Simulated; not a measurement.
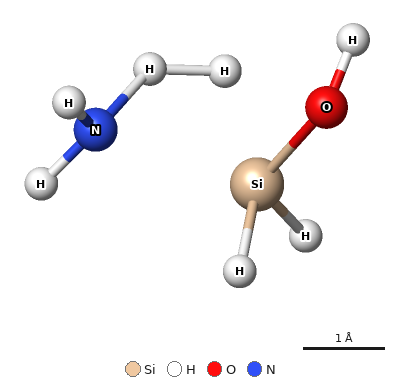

SiNH7O, before the constrained relaxation. A ball-and-stick model, seen face on.

The reaction that was planned forms Si1–N7, H2–H6 and breaks Si1–H2, H6–N7 (atoms numbered from 1 in input order).

Level of theory: RKS PBE0-D4/def2-SVP.

The input:
```yaml
crystal:
  periodic: [false, false, false]
  atoms:
    - {symbol: Si, position_ang: [-0.535300, 0.514700, 0.399900]}
    - {symbol: H, position_ang: [0.306700, -1.063200, 0.973700]}
    - {symbol: H, position_ang: [-1.137500, 1.495300, -0.513500]}
    - {symbol: H, position_ang: [-1.599400, 0.145000, 1.319100]}
    - {symbol: O, position_ang: [0.704700, 1.444000, 0.875300]}
    - {symbol: H, position_ang: [0.483900, -1.333100, 0.045100]}
    - {symbol: N, position_ang: [0.162800, -0.770700, -1.135700]}
    - {symbol: H, position_ang: [1.344000, 1.117900, 1.503400]}
    - {symbol: H, position_ang: [-0.567400, -1.188300, -1.697500]}
    - {symbol: H, position_ang: [0.837400, -0.361600, -1.769800]}
basis:
  gaussian: {orbitals: def2-SVP}
hamiltonian: {xc: pbe0, dispersion: d4}
relax: {f_tol: 0.08, max_steps: 120, escape_saddle: false, constraints: [{distance: [0, 6]}, {distance: [1, 5]}, {distance: [0, 1]}, {distance: [5, 6]}]}
```

What does the optimiser find from here?

The optimiser took 7 steps. The largest moves after the best rigid fit, 0.30 Å, are those of H2 and H4. By element the largest moves are H 0.30 Å, O 0.18 Å, N 0.12 Å, Si 0.11 Å. Among the contacts that change: Si1–H6 2.140 → 1.983 Å, Si1–O5 1.621 → 1.663 Å, Si1–H4 1.454 → 1.494 Å, Si1–H3 1.469 → 1.500 Å. Among the angles between lasting bonds that change: Si1–O5–H8 120.7° → 114.3°, H3–Si1–O5 96.5° → 98.8°.

Final geometry:

```xyz
10

Si   -0.4595    0.5618    0.3339
H     0.5336   -0.8789    1.0167
H    -1.0729    1.6002   -0.5573
H    -1.5829   -0.0567    1.1014
O     0.7185    1.4983    1.0415
H     0.4806   -1.1650    0.0776
N     0.0675   -0.8445   -1.1635
H     1.2909    1.0215    1.6534
H    -0.7207   -1.2556   -1.6677
H     0.7449   -0.4810   -1.8360
```

After the run, drawn alike:

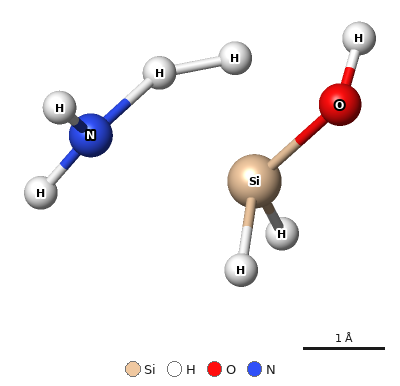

The PBE0-D4/def2-SVP run behind this (10 atoms in its input) took 9.6 s of wall time on 2 threads (processor not recorded). The program was a development build.
